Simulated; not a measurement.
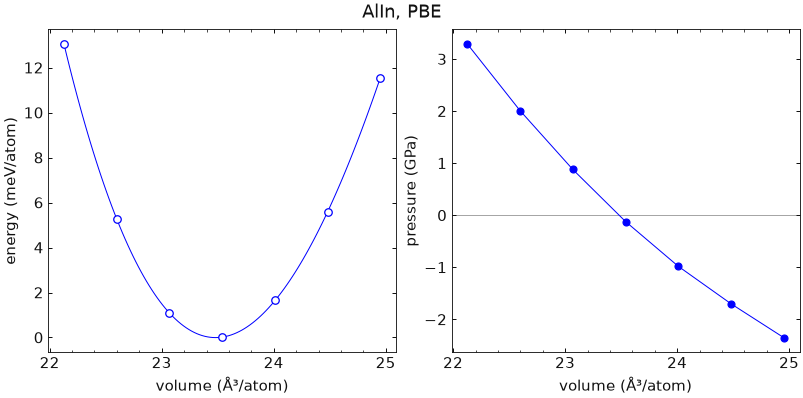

The plot gives the computed energy and pressure against volume for AlIn, space group P6/mmm (No. 191) (cell built by us, not taken from a database).

Starting cell:
```
CELL_PARAMETERS angstrom
3.05413 0.00000 0.00000
-1.52707 2.64496 0.00000
0.00000 0.00000 5.82802
ATOMIC_POSITIONS crystal
Al 0.00000 0.00000 0.00000
In 0.00000 0.00000 0.50000
```

Calculation: all-electron LAPW DFT, no spin polarisation; energies at scaled volumes of the given cell, shape and fractions fixed, counted from the fit's minimum, third-order Birch-Murnaghan fit. Level: PBE.

k mesh 10×10×5; occupations Fermi–Dirac; smearing width 0.05 eV; potentials all electron LAPW, scalar relativistic; program settings basis error eV/atom 0.0005.

Q: Give the fitted equation-of-state parameters.

A: A third-order Birch–Murnaghan fit gives V0 = 23.48 Å³/atom, B0 = 46.5 GPa and B′ = 6.2.

Q: What does the pressure do across the range?

A: It falls from 3.29 GPa at volume 22.13 Å³/atom to −2.35 GPa at 24.95 Å³/atom, and changes sign near 23.48 Å³/atom.

Keep in mind: shape and atomic fractions are frozen while scaling, which makes layered, chain and framework solids too stiff.

Timing: the PBE equation of state behind this (2 atoms in its input) took 54 s (wall time) on one thread of Arm Neoverse V2. The host was shared with other jobs. The program was a development build.
